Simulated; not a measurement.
**Redistribution: C4H8F2 + C4H8O → C3H6F2 + C5H10O**

Gas-phase species: C4H8F2 `CC(F)C(C)F`, singlet; C4H8O (2-butanone) `CCC(C)=O`, singlet; C3H6F2 `CC(F)CF`, singlet; C5H10O (3-pentanone) `CCC(=O)CC`, singlet. The partners trade CH3 for H; both sit on C, so the bond types are kept.

Shapes, held fixed at every level: PBE0-D4/def2-TZVP. Flexible molecules stand in one conformer, not always the lowest. Programs: an electronic-structure code. Electronic energies: no zero-point or thermal term.

```
               level                    kind  ΔE (kJ/mol)  less CCSD(T)/CBS estimate
   PBE-D4/def2-TZVPP                     GGA        +11.4                       -1.4
r2SCAN-D4/def2-TZVPP                meta-GGA        +13.3                       +0.5
  PBE0-D4/def2-TZVPP           global hybrid        +10.7                       -2.1
  wB97M-V/def2-TZVPP  range-separated hybrid        +12.9                       +0.1
  wB97X-V/def2-TZVPP  range-separated hybrid        +12.6                       -0.2
   B2PLYP/def2-TZVPP           double hybrid        +11.6                       -1.2
  CCSD(T)/def2-TZVPP   coupled cluster or CI        +12.1                       -0.7
CCSD(T)/CBS estimate   coupled cluster or CI        +12.8                        0.0
```

The highest level, CCSD(T)/CBS estimate, gives ΔE = +12.8 kJ/mol; the levels span +10.7 to +13.3. The column of differences is taken from that level and isn't an error. No measured value is set beside it here. The CBS estimate extrapolates MP2 from def2-TZVPP and def2-QZVPP and adds CCSD(T) − MP2 in the triple-zeta set, cores frozen.

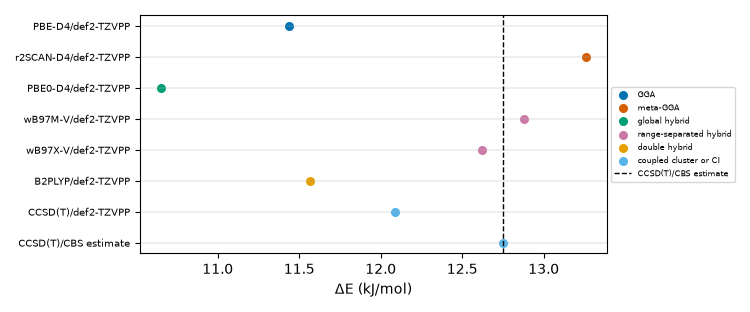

The values of the table, level by level.

Run times: 34 timed runs behind this (inputs of 11 to 16 atoms) needed 1.6 s to 12 min of wall time each (median 4.8 s), on 2 to 4 threads of various AMD EPYC and Arm Neoverse processors (where recorded), plus one NVIDIA H100 GPU for 8 of the runs. Some hosts and some GPUs were shared, so the times are rough. The program was a development build.
